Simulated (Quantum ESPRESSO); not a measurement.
# TiClO: a ladder in cutoff, mesh and threshold together

Two starts of TiClO are run at each rung of cutoff, mesh and threshold together.

Main program and level: Quantum ESPRESSO 7.5; PBEsol with U = 3 eV on Ti d (ortho-atomic projectors); plane waves with GBRV 1.5 PBEsol potentials, no spin-orbit coupling (settings of the first rung).

The database entry behind the starting cell differs from later determinations by our own check (old inner coordinates), so it need not match the best structure at ambient conditions.

## (1) Starting point

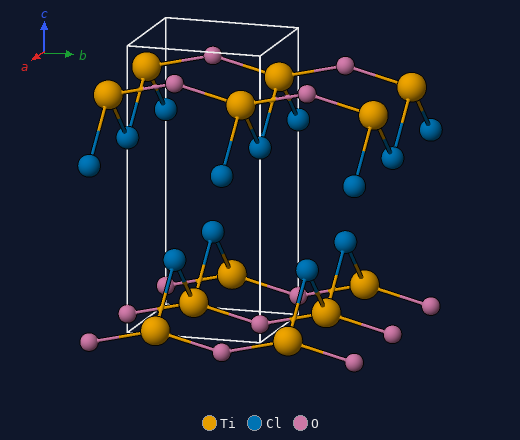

The cell as given, slightly off an axis (titanium orange, chlorine blue, oxygen pink). 2×2×1 cells are drawn. Some periodic images of atoms are drawn too.

Coordinates:

```cif
data_structure
_symmetry_space_group_name_H-M 'Pmmn:1'
_symmetry_Int_Tables_number 59
_cell_length_a 3.3800
_cell_length_b 3.7900
_cell_length_c 8.0300
_cell_angle_alpha 90.000
_cell_angle_beta 90.000
_cell_angle_gamma 90.000
_cell_volume 102.87
loop_
_atom_site_label
_atom_site_type_symbol
_atom_site_symmetry_multiplicity
_atom_site_Wyckoff_symbol
_atom_site_fract_x
_atom_site_fract_y
_atom_site_fract_z
_atom_site_occupancy
Ti1 Ti 2 b 0.00000 0.50000 0.12200 1
Cl1 Cl 2 a 0.50000 0.50000 0.32000 1
O1 O 2 a 0.50000 0.50000 0.93500 1
```

The cell comes from the Crystallography Open Database.

## (2) Rung 1, start ferro ++

pw.in reads:

```
&CONTROL
  calculation = 'scf'
  prefix = 'pwscf'
  outdir = './tmp'
  pseudo_dir = './pseudo'
  disk_io = 'nowf'
/
&SYSTEM
  ibrav = 0
  nat = 6
  ntyp = 3
  ecutwfc = 22
  ecutrho = 154
  nbnd = 36
  occupations = 'smearing'
  smearing = 'fd'
  degauss = 0.00999582
  nspin = 2
  starting_magnetization(1) = 0.0833
  starting_magnetization(2) = 0
  starting_magnetization(3) = 0
/
&ELECTRONS
  conv_thr = 6d-06
  electron_maxstep = 150
  mixing_beta = 0.3
/
ATOMIC_SPECIES
Ti     47.8670 ti_pbesol_v1.4.uspp.F.UPF
Cl     35.4500 cl_pbesol_v1.4.uspp.F.UPF
O      15.9990 o_pbesol_v1.2.uspp.F.UPF
CELL_PARAMETERS angstrom
   3.3800000000    0.0000000000    0.0000000000
   0.0000000000    3.7900000000    0.0000000000
   0.0000000000    0.0000000000    8.0300000000
ATOMIC_POSITIONS crystal
Ti      0.0000000000    0.5000000000    0.1220000000
Ti      0.5000000000    0.0000000000    0.8780000000
Cl      0.5000000000    0.5000000000    0.3200000000
Cl      0.0000000000    0.0000000000    0.6800000000
O       0.5000000000    0.5000000000    0.9350000000
O       0.0000000000    0.0000000000    0.0650000000
K_POINTS automatic
4 4 1 0 0 0
HUBBARD {ortho-atomic}
U Ti-3d 3.0000
```

The run is started by

```console
OMP_NUM_THREADS=1 mpirun -n 2 pw.x -nk 2 -in pw.in > pw.out
```

Output:

```text
Program PWSCF v.7.5 starts

     Message from routine setup:
     using ibrav=0 with symmetry is DISCOURAGED, use correct ibrav instead

     K-points division:     npool     =       2
     Subspace diagonalization in iterative solution of the eigenvalue problem:

     bravais-lattice index     =            0
     lattice parameter (alat)  =       6.3873  a.u.
     unit-cell volume          =     694.1735 (a.u.)^3
     number of atoms/cell      =            6
     number of atomic types    =            3
     number of electrons       =        50.00
     number of Kohn-Sham states=           36
     kinetic-energy cutoff     =      22.0000  Ry
     charge density cutoff     =     154.0000  Ry
     scf convergence threshold =      6.0E-06
     mixing beta               =       0.3000
     number of iterations used =            8  plain     mixing
     Exchange-correlation= SLA  PW   PSX  PSC
                           (   1   4  10   8   0   0   0)
     Hubbard projectors: ortho-atomic
     Hubbard parameters of DFT+U (Dudarev formulation) in eV:
     U(Ti-3d) =  3.0000

     Internal variables: lda_plus_u =T, lda_plus_u_kind = 0

     Internal variables: orbital_resolved =F, hub_pot_fix =F, apply_U = F

     celldm(1)=   6.387274  celldm(2)=   0.000000  celldm(3)=   0.000000
     celldm(4)=   0.000000  celldm(5)=   0.000000  celldm(6)=   0.000000

     crystal axes: (cart. coord. in units of alat)
               a(1) = (   1.000000   0.000000   0.000000 )
               a(2) = (   0.000000   1.121302   0.000000 )
               a(3) = (   0.000000   0.000000   2.375740 )

     reciprocal axes: (cart. coord. in units 2 pi/alat)
               b(1) = (  1.000000  0.000000  0.000000 )
               b(2) = (  0.000000  0.891821  0.000000 )
               b(3) = (  0.000000  0.000000  0.420922 )

     PseudoPot. # 1 for Ti read from file:
     ti_pbesol_v1.4.uspp.F.UPF
     Pseudo is Ultrasoft + core correction, Zval = 12.0

     PseudoPot. # 2 for Cl read from file:
     cl_pbesol_v1.4.uspp.F.UPF
     Pseudo is Ultrasoft + core correction, Zval =  7.0

     PseudoPot. # 3 for O  read from file:
     o_pbesol_v1.2.uspp.F.UPF
     Pseudo is Ultrasoft + core correction, Zval =  6.0

     atomic species   valence    mass     pseudopotential
     Ti               12.00    47.86700     Ti( 1.00)
     Cl                7.00    35.45000     Cl( 1.00)
     O                 6.00    15.99900     O ( 1.00)

     Starting magnetic structure
     atomic species   magnetization
     Ti              0.083
     Cl              0.000
     O               0.000

      8 Sym. Ops., with inversion, found ( 4 have fractional translation)

   Cartesian axes

     site n.     atom                  positions (alat units)
         1        Ti     tau(   1) = (   0.0000000   0.5606509   0.2898402  )
         2        Ti     tau(   2) = (   0.5000000   0.0000000   2.0858994  )
         3        Cl     tau(   3) = (   0.5000000   0.5606509   0.7602367  )
         4        Cl     tau(   4) = (   0.0000000   0.0000000   1.6155030  )
         5        O      tau(   5) = (   0.5000000   0.5606509   2.2213166  )
         6        O      tau(   6) = (   0.0000000   0.0000000   0.1544231  )

     number of k points=     9  Fermi-Dirac smearing, width (Ry)=  0.0100
                       cart. coord. in units 2pi/alat
        k(    1) = (   0.0000000   0.0000000   0.0000000), wk =   0.0625000
        k(    2) = (   0.0000000   0.2229551   0.0000000), wk =   0.1250000
        k(    3) = (   0.0000000  -0.4459103   0.0000000), wk =   0.0625000
        k(    4) = (   0.2500000   0.0000000   0.0000000), wk =   0.1250000
        k(    5) = (   0.2500000   0.2229551   0.0000000), wk =   0.2500000
        [... 4 further k-points ...]

     Dense  grid:    22391 G-vectors     FFT dimensions: (  30,  30,  60)

     Smooth grid:     9747 G-vectors     FFT dimensions: (  20,  24,  45)

     Check: negative core charge=   -0.000010
     Generating pointlists ...
     new r_m :   0.2379 (alat units)  1.5197 (a.u.) for type    1
     new r_m :   0.2832 (alat units)  1.8087 (a.u.) for type    2
     new r_m :   0.2379 (alat units)  1.5197 (a.u.) for type    3

     Initial potential from superposition of free atoms

     starting charge      47.9999, renormalised to      50.0000

     negative rho (up, down):  1.772E-02 1.751E-02

     STARTING HUBBARD OCCUPATIONS:

     =================== HUBBARD OCCUPATIONS ===================
     ------------------------ ATOM    1 ------------------------
     Tr[ns(  1)] (up, down, total) =   1.00000  0.00000  1.00000
     Atomic magnetic moment for atom   1 =   1.00000
     [... lines left out ...]
     ------------------------ ATOM    2 ------------------------
     Tr[ns(  2)] (up, down, total) =   1.00000  0.00000  1.00000
     Atomic magnetic moment for atom   2 =   1.00000
     [... lines left out ...]
     Number of occupied Hubbard levels =    2.0000

     Atomic wfc used for Hubbard projectors are orthogonalized

     Starting wfcs are   36 randomized atomic wfcs

     Self-consistent Calculation

     iteration #  1     ecut=    22.00 Ry     beta= 0.30
     Davidson diagonalization with overlap
     ethr =  1.00E-02,  avg # of iterations =  5.7

     =================== HUBBARD OCCUPATIONS ===================
     ------------------------ ATOM    1 ------------------------
     Tr[ns(  1)] (up, down, total) =   1.52518  0.54674  2.07192
     Atomic magnetic moment for atom   1 =   0.97844
     [... lines left out ...]
     ------------------------ ATOM    2 ------------------------
     Tr[ns(  2)] (up, down, total) =   1.52518  0.54674  2.07192
     Atomic magnetic moment for atom   2 =   0.97844
     [... lines left out ...]
     Number of occupied Hubbard levels =    4.1438

     negative rho (up, down):  1.698E-02 1.746E-02

     total energy              =    -369.00510951 Ry
     estimated scf accuracy    <       0.88757267 Ry

     total magnetization       =     1.94 Bohr mag/cell
     absolute magnetization    =     2.08 Bohr mag/cell

     iteration #  2     ecut=    22.00 Ry     beta= 0.30
     Davidson diagonalization with overlap
     ethr =  1.78E-03,  avg # of iterations =  2.7

     negative rho (up, down):  1.677E-02 1.770E-02

     total energy              =    -369.19441039 Ry
     estimated scf accuracy    <       0.12832801 Ry

     total magnetization       =     1.98 Bohr mag/cell
     absolute magnetization    =     2.15 Bohr mag/cell

     [... further iterations left out ...]

     iteration # 11     ecut=    22.00 Ry     beta= 0.30
     Davidson diagonalization with overlap
     ethr =  2.18E-08,  avg # of iterations =  2.0

     negative rho (up, down):  1.621E-02 1.869E-02

     total energy              =    -369.26151556 Ry
     estimated scf accuracy    <       0.00000987 Ry

     total magnetization       =     2.00 Bohr mag/cell
     absolute magnetization    =     2.15 Bohr mag/cell

     iteration # 12     ecut=    22.00 Ry     beta= 0.30
     Davidson diagonalization with overlap
     ethr =  1.97E-08,  avg # of iterations =  1.7

     negative rho (up, down):  1.621E-02 1.869E-02

     Magnetic moment per site  (integrated on atomic sphere of radius R)
     atom   1 (R=0.238)  charge=  8.5953  magn=  0.6821
     atom   2 (R=0.238)  charge=  8.5953  magn=  0.6821
     atom   3 (R=0.283)  charge=  5.0778  magn=  0.0048
     atom   4 (R=0.283)  charge=  5.0778  magn=  0.0048
     atom   5 (R=0.238)  charge=  5.4430  magn= -0.0172
     atom   6 (R=0.238)  charge=  5.4430  magn= -0.0172

     End of self-consistent calculation

     =================== HUBBARD OCCUPATIONS ===================
     ------------------------ ATOM    1 ------------------------
     Tr[ns(  1)] (up, down, total) =   1.57756  0.57876  2.15632
     Atomic magnetic moment for atom   1 =   0.99880
     [... lines left out ...]
     ------------------------ ATOM    2 ------------------------
     Tr[ns(  2)] (up, down, total) =   1.57756  0.57876  2.15632
     Atomic magnetic moment for atom   2 =   0.99880
     [... lines left out ...]
     Number of occupied Hubbard levels =    4.3126

     [... lines left out ...]
     the Fermi energy is     7.7088 ev

!    total energy              =    -369.26156486 Ry
     estimated scf accuracy    <       0.00000034 Ry
     smearing contrib. (-TS)   =      -0.00010356 Ry
     internal energy E=F+TS    =    -369.26146130 Ry

     The total energy is F=E-TS. E is the sum of the following terms:
     one-electron contribution =    -302.23699429 Ry
     hartree contribution      =     168.21881768 Ry
     xc contribution           =     -68.98710077 Ry
     ewald contribution        =    -166.48226140 Ry
     Hubbard energy            =       0.22607748 Ry

     total magnetization       =     2.00 Bohr mag/cell
     absolute magnetization    =     2.14 Bohr mag/cell

     convergence has been achieved in  12 iterations

=------------------------------------------------------------------------------=
   JOB DONE.
=------------------------------------------------------------------------------=
```

Wall time 13 s (2 MPI ranks of Intel Xeon Platinum 8259CL at 2.50GHz (Skylake/Cascade Lake), shared host); peak memory 0.23 GiB; 26 s of CPU time.

Spin moment in the atom's sphere by atom:

| atom | spin moment in the atom's sphere (μB) |
| --- | --- |
| Ti1 | 0.682 |
| Ti2 | 0.682 |
| Cl3 | 0.005 |
| Cl4 | 0.005 |
| O5 | -0.017 |
| O6 | -0.017 |

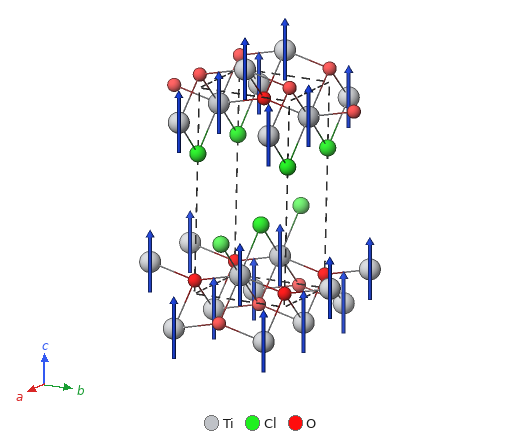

Spin moment in the atom's sphere as arrows, the longest 0.682 μB. Up and down stand for the sign. Arrows give size and sign along the axis of quantisation, drawn up and down the page. Some periodic images of atoms are drawn too.

Numbers from this step:

| Item | Value |
| --- | --- |
| magnetization | 2 μB |
| final state | ferromagnetic |

## (3) Rung 1, start antiferro +-

Changes to pw.in since step 2:

```diff
@@ -10,6 +10,6 @@
   nat = 6
-  ntyp = 3
+  ntyp = 4
   ecutwfc = 22
   ecutrho = 154
-  nbnd = 36
+  nbnd = 35
   occupations = 'smearing'
@@ -19,4 +19,5 @@
   starting_magnetization(1) = 0.0833
-  starting_magnetization(2) = 0
+  starting_magnetization(2) = -0.0833
   starting_magnetization(3) = 0
+  starting_magnetization(4) = 0
 /
@@ -28,3 +29,4 @@
 ATOMIC_SPECIES
-Ti     47.8670 ti_pbesol_v1.4.uspp.F.UPF
+Ti1    47.8670 ti_pbesol_v1.4.uspp.F.UPF
+Ti2    47.8670 ti_pbesol_v1.4.uspp.F.UPF
 Cl     35.4500 cl_pbesol_v1.4.uspp.F.UPF
@@ -36,4 +38,4 @@
 ATOMIC_POSITIONS crystal
-Ti      0.0000000000    0.5000000000    0.1220000000
-Ti      0.5000000000    0.0000000000    0.8780000000
+Ti1     0.0000000000    0.5000000000    0.1220000000
+Ti2     0.5000000000    0.0000000000    0.8780000000
 Cl      0.5000000000    0.5000000000    0.3200000000
@@ -45,2 +47,3 @@
 HUBBARD {ortho-atomic}
-U Ti-3d 3.0000
+U Ti1-3d 3.0000
+U Ti2-3d 3.0000
```

Output:

```text
     [... lines left out ...]
Program PWSCF v.7.5 starts
     [... lines left out ...]
     number of atoms/cell      =            6
     [... lines left out ...]
     number of electrons       =        50.00
     number of Kohn-Sham states=           35
     kinetic-energy cutoff     =      22.0000  Ry
     charge density cutoff     =     154.0000  Ry
     scf convergence threshold =      6.0E-06
     [... lines left out ...]
      4 Sym. Ops. (no inversion) found
     [... lines left out ...]
     number of k points=     9  Fermi-Dirac smearing, width (Ry)=  0.0100
     [... lines left out ...]
     iteration # 11     ecut=    22.00 Ry     beta= 0.30
     [... lines left out ...]
     Magnetic moment per site  (integrated on atomic sphere of radius R)
     atom   1 (R=0.238)  charge=  8.5914  magn=  0.6787
     atom   2 (R=0.238)  charge=  8.5961  magn= -0.6799
     atom   3 (R=0.283)  charge=  5.0774  magn=  0.0039
     atom   4 (R=0.283)  charge=  5.0795  magn= -0.0039
     atom   5 (R=0.238)  charge=  5.4439  magn=  0.0305
     atom   6 (R=0.238)  charge=  5.4403  magn= -0.0304
     [... lines left out ...]
     Tr[ns(  1)] (up, down, total) =   1.57542  0.57974  2.15516
     [... lines left out ...]
     Tr[ns(  2)] (up, down, total) =   0.58010  1.57596  2.15606
     [... lines left out ...]
     the Fermi energy is     7.7413 ev
!    total energy              =    -369.26157092 Ry
     estimated scf accuracy    <       0.00000380 Ry
     smearing contrib. (-TS)   =      -0.00008536 Ry
     [... lines left out ...]
     total magnetization       =    -0.00 Bohr mag/cell
     absolute magnetization    =     2.14 Bohr mag/cell
     convergence has been achieved in  11 iterations
```

Run time: 13 s. Hardware: 2 MPI ranks; peak memory 0.24 GiB.

Spin moment in the atom's sphere by atom:

| atom | spin moment in the atom's sphere (μB) |
| --- | --- |
| Ti1 | 0.679 |
| Ti2 | -0.680 |
| Cl3 | 0.004 |
| Cl4 | -0.004 |
| O5 | 0.030 |
| O6 | -0.030 |

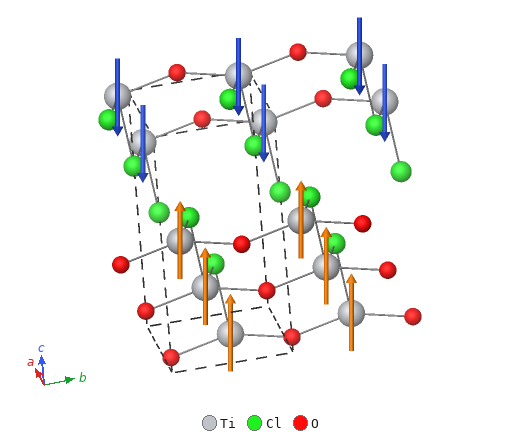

Spin moment in the atom's sphere as arrows, the longest 0.680 μB. Up and down stand for the sign. Arrows give size and sign along the axis of quantisation, drawn up and down the page. The two directions have two colours. 2×2×1 cells are drawn. Some periodic images of atoms are drawn too.

Read from the output:

| Item | Value |
| --- | --- |
| magnetization | 0 μB |
| final state | antiferromagnetic |

## (4) Rung 2, start ferro ++

pw.in reads:

```
&CONTROL
  calculation = 'scf'
  prefix = 'pwscf'
  outdir = './tmp'
  pseudo_dir = './pseudo'
  disk_io = 'nowf'
/
&SYSTEM
  ibrav = 0
  nat = 6
  ntyp = 3
  ecutwfc = 30
  ecutrho = 210
  nbnd = 36
  occupations = 'smearing'
  smearing = 'fd'
  degauss = 0.00999582
  nspin = 2
  starting_magnetization(1) = 0.0833
  starting_magnetization(2) = 0
  starting_magnetization(3) = 0
/
&ELECTRONS
  conv_thr = 6d-07
  electron_maxstep = 150
  mixing_beta = 0.3
/
ATOMIC_SPECIES
Ti     47.8670 ti_pbesol_v1.4.uspp.F.UPF
Cl     35.4500 cl_pbesol_v1.4.uspp.F.UPF
O      15.9990 o_pbesol_v1.2.uspp.F.UPF
CELL_PARAMETERS angstrom
   3.3800000000    0.0000000000    0.0000000000
   0.0000000000    3.7900000000    0.0000000000
   0.0000000000    0.0000000000    8.0300000000
ATOMIC_POSITIONS crystal
Ti      0.0000000000    0.5000000000    0.1220000000
Ti      0.5000000000    0.0000000000    0.8780000000
Cl      0.5000000000    0.5000000000    0.3200000000
Cl      0.0000000000    0.0000000000    0.6800000000
O       0.5000000000    0.5000000000    0.9350000000
O       0.0000000000    0.0000000000    0.0650000000
K_POINTS automatic
4 4 2 0 0 0
HUBBARD {ortho-atomic}
U Ti-3d 3.0000
```

Output:

```text
     [... lines left out ...]
Program PWSCF v.7.5 starts
     [... lines left out ...]
     number of atoms/cell      =            6
     [... lines left out ...]
     number of electrons       =        50.00
     number of Kohn-Sham states=           36
     kinetic-energy cutoff     =      30.0000  Ry
     charge density cutoff     =     210.0000  Ry
     scf convergence threshold =      6.0E-07
     [... lines left out ...]
      8 Sym. Ops., with inversion, found ( 4 have fractional translation)
     [... lines left out ...]
     number of k points=    18  Fermi-Dirac smearing, width (Ry)=  0.0100
     [... lines left out ...]
     iteration # 12     ecut=    30.00 Ry     beta= 0.30
     [... lines left out ...]
     Magnetic moment per site  (integrated on atomic sphere of radius R)
     atom   1 (R=0.238)  charge=  8.5835  magn=  0.6830
     atom   2 (R=0.238)  charge=  8.5835  magn=  0.6830
     atom   3 (R=0.283)  charge=  5.0748  magn=  0.0039
     atom   4 (R=0.283)  charge=  5.0748  magn=  0.0039
     atom   5 (R=0.238)  charge=  5.4203  magn= -0.0176
     atom   6 (R=0.238)  charge=  5.4203  magn= -0.0176
     [... lines left out ...]
     Tr[ns(  1)] (up, down, total) =   1.57745  0.57859  2.15604
     [... lines left out ...]
     Tr[ns(  2)] (up, down, total) =   1.57745  0.57859  2.15604
     [... lines left out ...]
     the Fermi energy is     7.6642 ev
!    total energy              =    -369.59253383 Ry
     estimated scf accuracy    <       0.00000019 Ry
     smearing contrib. (-TS)   =      -0.00010018 Ry
     [... lines left out ...]
     total magnetization       =     2.00 Bohr mag/cell
     absolute magnetization    =     2.15 Bohr mag/cell
     convergence has been achieved in  12 iterations
```

Run time: 34 s. Hardware: 2 MPI ranks; peak memory 0.37 GiB; 67 s of CPU time.

Read from the output:

```yaml
magnetization: 2 μB
final_state: ferromagnetic
largest_moment: 0.6830 μB
```

(Continued in part 2 of 2.)

[Logs and program files are shortened in this print: banners, set-up blocks, solver, clock and traceback lines can be left out without a mark of their own.]

[Logs are printed without paths, hosts, clocks, repeated set-up lines and the standing remarks that a program may print on its own settings, such as how far it seeks lower states.]

[Hosts, paths, dates, database ids (printed as entryN), source tags and the programs' standing remarks are cut or masked in the printed files.]

[Where a cell is said to come from a database of computed structures, the database is the Materials Project.]
